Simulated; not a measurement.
# Li on the B site in BAs: how the atoms around it move

Li on the B site in BAs, a crystal with space group F4̄3m: charge state −2, in a supercell of 64 atoms. The atoms were relaxed with PBE.

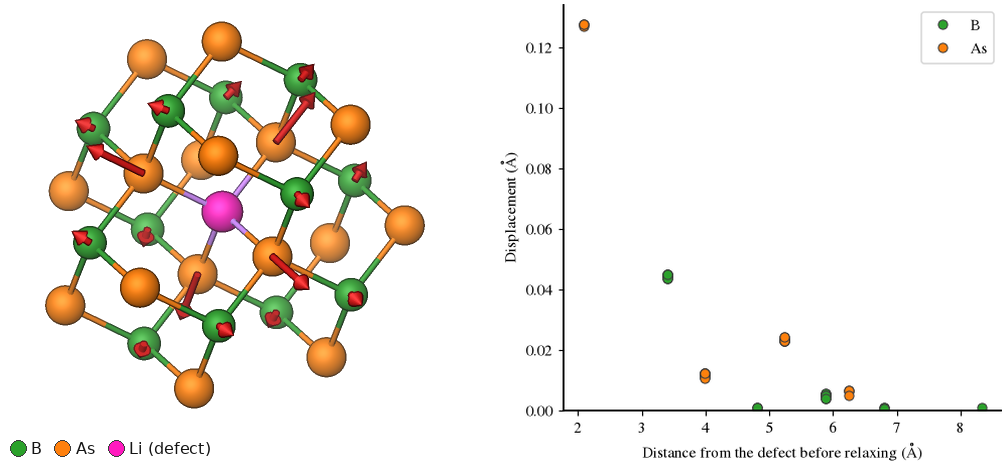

Left: the surroundings of the defect before relaxing, with arrows 12 times as long as the displacements. Right: how far each other atom moves.

The nearest neighbours of the Li atom are four As. Their distance from it grows from 2.08 to 2.21 Å on average. The largest displacement of another atom is 0.13 Å; beyond 4.8 Å, half the shortest distance between a defect and its periodic image, no atom moves by more than 0.03 Å.

The run (relaxation of atoms, PBE, LiB31As32, 64 atoms, charge -2, k-mesh 1×1×1, cutoff 420 eV) took 36 s on 4 threads of Arm Neoverse V2, shared host.
